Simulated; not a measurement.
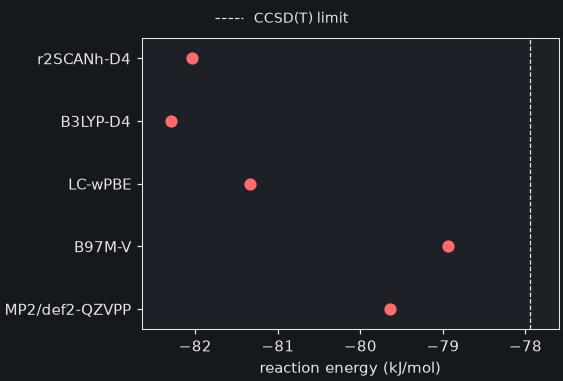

Electronic reaction energy of C₂H₈BNO (COB(C)N) + NH₃ (N) → CH₇BN₂O (COB(N)N) + CH₄ (C) (SMILES in brackets) at several levels (functionals in def2-TZVPP unless a basis is named), isolated molecules at PBE0-D4 triple-zeta geometries, minima by their frequencies, no zero-point or thermal terms. The line is frozen-core CCSD(T) at the basis limit (MP2 extrapolated from triple and quadruple zeta, plus CCSD(T) less MP2 in a smaller set). No dispersion term is added to LC-wPBE. The distance of MP2/def2-QZVPP to the limit includes basis error.

Question: What range do the values span, the line included?

Answer: From −82.3 kJ/mol (B3LYP-D4) to −77.9 kJ/mol (CCSD(T) limit).

Question: Give the values.

Answer:
```tsv
level	kJ/mol	less CCSD(T) limit
r2SCANh-D4	−82.0	−4.1
B3LYP-D4	−82.3	−4.4
LC-wPBE	−81.3	−3.4
B97M-V	−78.9	−1.0
MP2/def2-QZVPP	−79.6	−1.7
CCSD(T) limit	−77.9	0.0
```

Note: one conformer of each flexible molecule.
